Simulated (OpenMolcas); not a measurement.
Single-point calculation of BH (charge +1)

System: BH (borane(1)), charge +1, multiplicity 2.
Method: CASPT2/6-31G** (OpenMolcas 26.06).

The geometry is that of the parent species in another charge or spin state.

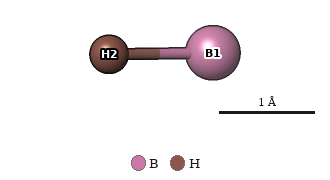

**Figure 1.** The input geometry (ball-and-stick view, seen at a tilt; atoms are numbered from 1 in the order of the input).

The input
```
* BH CASPT2

&GATEWAY
 Coord
 2
 angstrom
 B        0.000000       0.000000       0.000000
 H        0.000000       0.000000       1.232400
 Basis = 6-31G**
 Group = NoSym
 RICD

&SEWARD

&RASSCF
 FileOrb = $CurrDir/step2.RasOrb
 Spin = 2
 Nactel = 3 0 0
 Inactive = 1
 Ras2 = 4
 OrbListing = Nothing
 OrbAppear = Compact

&CASPT2
 IPEA = 0.2
 Imaginary = 0.2
```

Machine: 1 thread of Arm Neoverse V1, 24 GiB of memory available, shared host.

Launched with:
```bash
export MOLCAS_MEM=1860
pymolcas step8.inp > step8.log
```

Log
```
--- Start Module: gateway ---

                                              &GATEWAY

                       available to each process: 1.9 GB of memory, 1 thread

++    Symmetry information:
      ---------------------

                    Character Table for C1

                             E
                    a        1  x, y, xy, Rz, z, xz, Ry, yz, Rx, I
--

++    Basis set information:
      ----------------------

      Basis set label: B.6-31G**.........

      Electronic valence basis set:
      ------------------
      Associated Effective Charge   5.000000 au
      Associated Actual Charge      5.000000 au
      Nuclear Model: Point charge

      Shell  nPrim  nBasis  Cartesian Spherical Contaminant
         s      10       3        X
         p       4       2        X
         d       1       1        X

      Basis set label: H.6-31G**.........

      Electronic valence basis set:
      ------------------
      Associated Effective Charge   1.000000 au
      Associated Actual Charge      1.000000 au
      Nuclear Model: Point charge

      Shell  nPrim  nBasis  Cartesian Spherical Contaminant
         s       4       2        X
         p       1       1        X
--

++    Molecular structure info:
      -------------------------

                    ************************************************
                    **** Cartesian Coordinates / bohr, angstrom ****
                    ************************************************

     Center  Label                x              y              z                     x              y              z
        1      B1               0.000000       0.000000       0.000000              0.000000       0.000000       0.000000
        2      H2               0.000000       0.000000       2.328898              0.000000       0.000000       1.232400
--

            Nuclear Potential Energy              2.14693773 au

--- Stop Module: gateway /rc=_RC_ALL_IS_WELL_ ---

--- Start Module: seward ---

                                              &SEWARD

                       available to each process: 1.9 GB of memory, 1 thread

               SEWARD will generate:
                  Multipole Moment integrals up to order  2
                  Kinetic Energy integrals
                  Nuclear Attraction integrals (point charge)
                  One-Electron Hamiltonian integrals
                  Velocity integrals
                  Orbital angular momentum around (  0.0000   0.0000   0.1953 )
                  Velocity quadrupole around (  0.0000   0.0000   0.1953 )
                  RI decomposed two-electron repulsion integrals stored Cholesky style
                   - acCD auxiliary basis
                   - CD Threshold:   1.00E-04

                   Integrals are discarded if absolute value <: 1.00E-14
                   Integral cutoff threshold is set to       <: 1.00E-16

            Nuclear Potential Energy              2.14693773 au

      Basis set specifications :
      Symmetry species         a
      Basis functions           20

--- Stop Module: seward /rc=_RC_ALL_IS_WELL_ ---

--- Start Module: rasscf ---

                                              &RASSCF

                       available to each process: 1.9 GB of memory, 1 thread

      Header of the ONEINT file:
      --------------------------

      OrdInt status: non-squared

      Cartesian coordinates in angstrom:
      -----------------------------------------------------
      No.  Label        X            Y            Z
      -----------------------------------------------------
       1   B1         0.00000000   0.00000000   0.00000000
       2   H2         0.00000000   0.00000000   1.23240000
      -----------------------------------------------------
      Nuclear repulsion energy =    2.14693773

++    Wave function specifications:
      -----------------------------

      Number of closed shell electrons           2
      Number of electrons in active shells       3
      Max number of holes in RAS1 space          0
      Max nr of electrons in RAS3 space          0
      Number of inactive orbitals                1
      Number of active orbitals                  4
      Number of secondary orbitals              15
      Spin quantum number                      0.5
      State symmetry                             1
--

++    Orbital specifications:
      -----------------------

      Symmetry species                           1
                                                 a
      Frozen orbitals                            0
      Inactive orbitals                          1
      Active orbitals                            4
      RAS1 orbitals                              0
      RAS2 orbitals                              4
      RAS3 orbitals                              0
      Secondary orbitals                        15
      Deleted orbitals                           0
      Number of basis functions                 20
--

++    CI expansion specifications:
      ----------------------------

      Number of CSFs                            20
      Number of determinants                    24
      Number of root(s) required                 1
      Root chosen for geometry opt.              1
      CI root used                               1

      highest root included in the CI            1
      max. size of the explicit Hamiltonian     20
--

++    Optimization specifications:
      ----------------------------

      RASSCF algorithm: LK RI/DF
      Maximum number of macro iterations       200
      Maximum number of SX iterations          100
      Threshold for RASSCF energy            1.000E-08
      Threshold for max MO rotation          1.000E-01
      Threshold for max BLB element          1.000E-04
      Level shift parameter                  5.000E-01
      Make Quasi-Newton update
--

      The MO-coefficients are taken from the file:
      step2.RasOrb
      Title: RASSCF average (pseudo-natural) orbitals

      Total molecular charge    1.00

      ************************************************************************************************************************
      *                                            Wave function control section                                             *
      ************************************************************************************************************************

                                         RASSCF iterations: Energy and convergence statistics
                                         ----------------------------------------------------

          iter iter root      energy       change     param      element    value   shift minimum  type update hh:mm:ss
 Nr of preliminary CI iterations:   1
        1   1   25    1   -24.79176705    0.00E+00   1.18E-01*   1   3 1 -1.26E-01*  0.00   0.00    SX    NO    0:00:00
        2   1   13    1   -24.82593324   -3.42E-02* -6.47E-02    2   6 1  1.60E-02*  0.00   0.00    SX    NO    0:00:00
        3   1   12    1   -24.82766711   -1.73E-03* -4.47E-02    2   6 1  4.57E-03*  0.00   0.00    SX    NO    0:00:00
        4   1   12    1   -24.82817462   -5.08E-04* -3.43E-02    2   6 1  2.00E-03*  0.00   0.00    SX    NO    0:00:00
        5   1   11    1   -24.82845288   -2.78E-04* -4.41E-02    5  12 1 -1.31E-03*  0.00   2.50    LS   YES    0:00:00
        6   1   11    1   -24.82872835   -2.75E-04* -5.45E-02    5  12 1 -9.92E-04*  0.00   2.50    LS   YES    0:00:00
        7   1   11    1   -24.82896756   -2.39E-04* -8.41E-02    2  16 1  1.97E-03*  0.00   2.50    QN   YES    0:00:00
        8   1   11    1   -24.82918101   -2.13E-04* -2.98E-02    2   6 1 -2.31E-03*  0.00   1.32    QN   YES    0:00:00
        9   1   11    1   -24.82921938   -3.84E-05*  7.40E-03    2   6 1 -1.16E-03*  0.00   1.30    QN   YES    0:00:00
       10   1    9    1   -24.82922673   -7.36E-06* -1.21E-03    2   7 1  1.06E-04*  0.00   1.17    QN   YES    0:00:00
       11   1    9    1   -24.82922697   -2.38E-07* -1.06E-04    2  16 1 -3.09E-05   0.00   1.07    QN   YES    0:00:00
       12   1    7    1   -24.82922698   -4.20E-09   3.22E-05    2   6 1  6.92E-06   0.00   1.21    QN   YES    0:00:00
      Convergence after 12 iterations
       13   1    7    1   -24.82922698   -2.28E-10   3.22E-05    2  16 1  1.05E-06   0.00   1.21    QN   YES    0:00:00

      ************************************************************************************************************************
                                                      Wave function printout:
                       occupation of active orbitals, and spin coupling of open shells (u,d: Spin up or down)
      ************************************************************************************************************************

      Note: transformation to natural orbitals
      has been made, which may change the order of the CSFs.

      printout of CI-coefficients larger than  0.05 for root  1
      energy=     -24.829227
      conf/sym  1111     Coeff  Weight
             1  2u00  -0.99366 0.98736
            15  0u20  -0.07766 0.00603
            18  0u02  -0.07766 0.00603

      Natural orbitals and occupation numbers for root  1
      sym 1:   1.975296   0.999432   0.012636   0.012636

      ************************************************************************************************************************
      *                                                    Final results                                                     *
      ************************************************************************************************************************

++    Final optimization conditions:
      ------------------------------

      Average CI energy                             -24.82922698
      RASSCF energy for state  1                    -24.82922698
      Super-CI energy                                -0.00000000
      RASSCF energy change                           -0.00000000
      Max change in MO coefficients               4.163E-05
      Max non-diagonal density matrix element     3.223E-05
      Maximum BLB matrix element                  1.048E-06
      (orbital pair   2,  16 in symmetry   1)
      Norm of electronic gradient            1.781E-06
--

      Final state energy(ies):
      ------------------------

::    RASSCF root number  1 Total energy:    -24.82922698
      Von Neumann Entropy (Root   1) =  0.61016

      Mulliken population analysis for root number:  1
      -----------------------------------------------

++    Molecular charges:
      ------------------

      Mulliken charges per centre
      ---------------------------

                B1      H2
      Total    4.2167  0.7833

      N-E      0.7833  0.2167

      Total electronic charge=    5.000000

      Total            charge=    1.000000
--

      Expectation values of various properties for root number:  1
      -----------------------------------------------------------

++    Molecular properties:
      ---------------------

      Charge (e):
                      =    1.0000
      Dipole Moment (debye):
      Origin of the operator (angstrom)=    0.0000    0.0000    0.1034
                   X= -5.2092E-13               Y= -1.2262E-12               Z=  4.1455E-01           Total=  4.1455E-01
      Center of Charge (angstrom)
                     X=   -0.00000000               Y=   -0.00000000               Z=    0.18966324
      Quadrupole Moment (debye*angstrom):
      Origin of the operator (angstrom)=    0.0000    0.0000    0.1034
                  XX= -3.8773E+00              XY=  5.9906E-14              XZ=  4.5668E-14              YY= -3.8773E+00
                  YZ=  7.2448E-14              ZZ= -3.7809E+00
      In traceless form (debye*angstrom)
                  XX= -4.8189E-02              XY=  8.9859E-14              XZ=  6.8502E-14              YY= -4.8189E-02
                  YZ=  1.0867E-13              ZZ=  9.6377E-02
--

      Mulliken spin population analysis for root number:  1
      ---------------------------------------------------

++    Molecular charges:
      ------------------

      Mulliken spin population per centre
      ---------------------------

                B1      H2
      Total    0.9432  0.0568

      Total electronic spin=    1.000000
--

      Average orbitals are written to the RASORB file
      Natural orbitals for root   1 are written to the RASORB.1 file
      Spin density orbitals for root   1 are written to the SPDORB.1 file

--- Stop Module: rasscf /rc=_RC_ALL_IS_WELL_ ---

--- Start Module: caspt2 ---

                                              &CASPT2

                       available to each process: 1.9 GB of memory, 1 thread

++    Wave function specifications:
      -----------------------------

      Number of closed shell electrons           0
      Number of electrons in active shells       3
      Max number of holes in RAS1 space          0
      Max number of electrons in RAS3 space      0
      Number of inactive orbitals                0
      Number of active orbitals                  4
      Number of secondary orbitals              15
      Spin quantum number                      0.5
      State symmetry                             1
      Number of CSFs                            20
      Number of CASSCF root(s) available         1
      CASPT2 state passed to geometry opt.       1
      A file JOBMIX will be created
      This is a CASSCF or RASSCF reference function
--

++    Orbital specifications:
      -----------------------

      Symmetry species                           1
                                                 a
      Frozen orbitals                            1
      Inactive orbitals                          0
      Active orbitals                            4
      Secondary orbitals                        15
      Deleted orbitals                           0
      Number of basis functions                 20
--

++    CASPT2 specifications:
      ----------------------

      Type of calculation                        SS-CASPT2
      Fock operator                              state-specific
      IPEA shift                                 0.20
      Real shift                                 0.00
      Imaginary shift                            0.20
      The input orbitals will be transformed to quasi-canonical
--

--------------------------------------------------------------------------------
 Estimated memory requirements:
  POLY3 :                   250840
  RHS:                      253844
  SIGMA :                   254800
  PRPCTL:                        0
 Available workspace:    232490056

++ CASPT2 computation for group   1

********************************************************************************
 Multi-State initialization phase begins for group   1
--------------------------------------------------------------------------------
********************************************************************************
 Compute H0 matrices for state    1
--------------------------------------------------------------------------------
--------------------------------------------------------------------------------
 H0 matrices have been computed.

********************************************************************************
  CASPT2 EQUATION SOLUTION
--------------------------------------------------------------------------------

  Total nr of CASPT2 parameters:
   Before reduction:        2790
   After  reduction:        1035

 Variance of |WF0>:       0.0720684448

 The contributions to the second order correlation energy in atomic units.
-----------------------------------------------------------------------------------------------------------------------------
  IT.      VJTU        VJTI        ATVX        AIVX        VJAI        BVAT        BJAT        BJAI        TOTAL       RNORM
-----------------------------------------------------------------------------------------------------------------------------
   1     0.000000    0.000000   -0.007247    0.000000    0.000000   -0.015422    0.000000    0.000000   -0.022669    0.004695
   2     0.000000    0.000000   -0.007413    0.000000    0.000000   -0.015460    0.000000    0.000000   -0.022872    0.000437
   3     0.000000    0.000000   -0.007413    0.000000    0.000000   -0.015459    0.000000    0.000000   -0.022871    0.000068
   4     0.000000    0.000000   -0.007412    0.000000    0.000000   -0.015458    0.000000    0.000000   -0.022870    0.000009
   5     0.000000    0.000000   -0.007412    0.000000    0.000000   -0.015458    0.000000    0.000000   -0.022870    0.000001
-----------------------------------------------------------------------------------------------------------------------------

  FINAL CASPT2 RESULT:

      Reference energy:         -24.8292269773
      E2 (Non-variational):      -0.0228696460
      Shift correction:          -0.0001504537
      E2 (Variational):          -0.0230200997
      Total energy:             -24.8522470771
      Residual norm:              0.0000000962
      Reference weight:           0.99137

      Contributions to the CASPT2 correlation energy
      Active & Virtual Only:         -0.0228696460
      One Inactive Excited:           0.0000000000
      Two Inactive Excited:           0.0000000000

++ Denominators, etc.
--------------------------------------------------------------------------------------------------------------
 Report on small energy denominators, large coefficients, and large energy contributions.
CASE  SYMM ACTIVE-MIX  NON-ACTIVE INDICES          DENOMINATOR     RHS VALUE       COEFFICIENT     CONTRIBUTION
ATVX     1  Mu1.0006  Se1.012                       2.44897360     -0.06617730      0.02814391     -0.00186249
ATVX     1  Mu1.0005  Se1.013                       2.44897343      0.06618039     -0.02814514     -0.00186266
BVATP    1  Mu1.0002  Se1.006 Se1.006               2.05669713     -0.05570822      0.02700275     -0.00150427
--

   (Skipping property calculation,
    use PROP keyword to activate)
--

  Total CASPT2 energies:
::    CASPT2 Root  1     Total energy:    -24.85224708

  A NEW JOBIPH FILE NAMED 'JOBMIX' IS PREPARED.
********************************************************************************
--- Stop Module: caspt2 /rc=_RC_ALL_IS_WELL_ ---

.##################.
.# Happy landing! #.
.##################.

    Timing: Wall=1.63 User=1.29 System=0.33
```

Summary

| quantity | value |
| --- | --- |
| outcome | converged |
| total energy | −24.852247 hartree |
| CASSCF energy | −24.829227 hartree |
| basis functions | 20 |
| wall time | 1.9 s |
| peak memory | 0.083 GiB |
